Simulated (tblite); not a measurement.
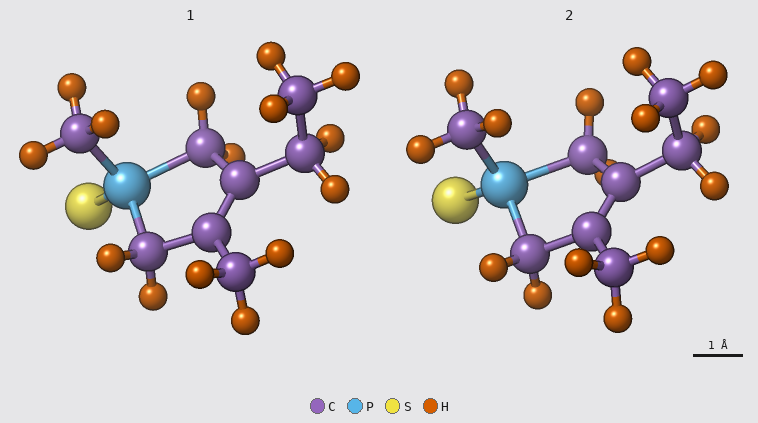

Two geometries of C8H15PS, drawn at one scale. One is the start of a relaxation, the other its converged end. A ball-and-stick model, seen at a tilt.

The calculation used tblite, GFN2-xTB geometry optimisation, gas phase. 

Which one is relaxed?

Structure 2 is the relaxed one. Over 66 geometry steps the energy falls by 0.138 eV. The atom that moves furthest after the best rigid fit is an H atom (0.42 Å). By element the largest moves are H 0.42 Å, S 0.30 Å, C 0.22 Å, P 0.04 Å. Among the contacts that change: C–P 1.804 → 1.847 Å, C–C 1.358 → 1.333 Å, C–H 1.109 → 1.087 Å, C–C 1.516 → 1.500 Å. Bond angles that change, for instance: C–P–C 96.6° → 92.0°, P–C–H 111.5° → 108.5°, P–C–H 111.2° → 108.6°.

Cost: the GFN2-xTB geometry optimisation behind this (25 atoms in its input) needed 0.6 s of wall time on one thread of Arm Neoverse V2, with a peak memory of 0.18 GiB. The host was shared with other jobs.
